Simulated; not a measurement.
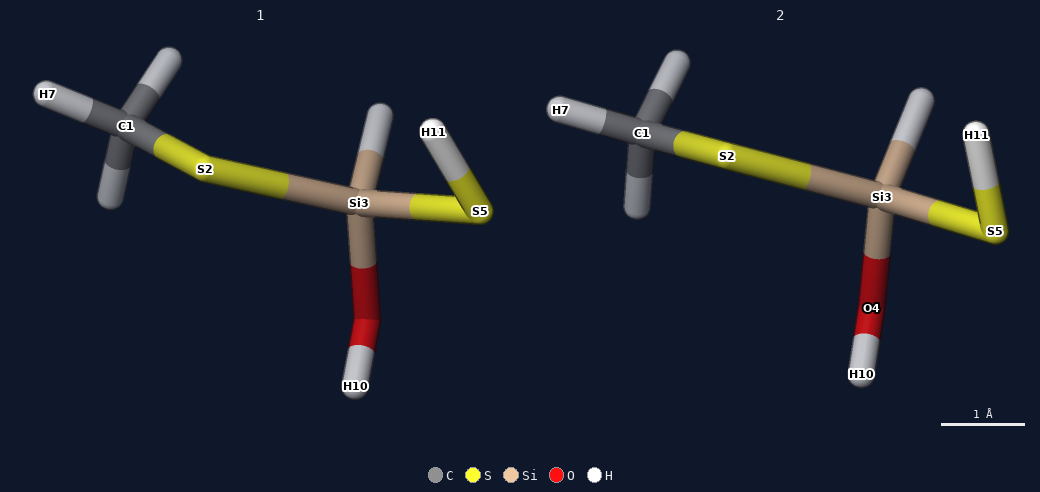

Two geometries of CH$_{6}$OS$_{2}$Si, drawn at one scale. One is the start of a relaxation, the other its converged end. A stick model, seen at a tilt.

These are results of RKS PBE-D4/6-31G*, not measurements. Set-up: no spin polarisation; force threshold 0.02 eV/Å; at most 40 steps.

Which one is relaxed?

Answer. Structure 1 is the relaxed one. The run prepares the start of a later molecular dynamics calculation, from a guessed geometry. The energy falls by 0.508 eV in 13 geometry steps. The largest force component goes from 2.9 to 0.012 eV/Å. The forces were under the threshold at step 9 (counted from 0), but the run went on from there. An H atom moves most after the best rigid fit: 0.37 Å. Largest moves by element: H 0.37 Å, O 0.25 Å, S 0.25 Å, C 0.10 Å, Si 0.08 Å. Near-neighbour distances that change, for instance: O–Si 1.566 → 1.673 Å, C–S 1.746 → 1.847 Å, C–H 1.154 → 1.101 Å, C–H 1.125 → 1.100 Å. Bond angles that change, for instance: O–Si–H 114.6° → 102.6°, S–Si–O 109.4° → 116.7°, S–C–H 112.6° → 106.6°. The run took 38 s on 2 threads of Arm Neoverse N1, on a shared host, peak memory 0.15 GiB.
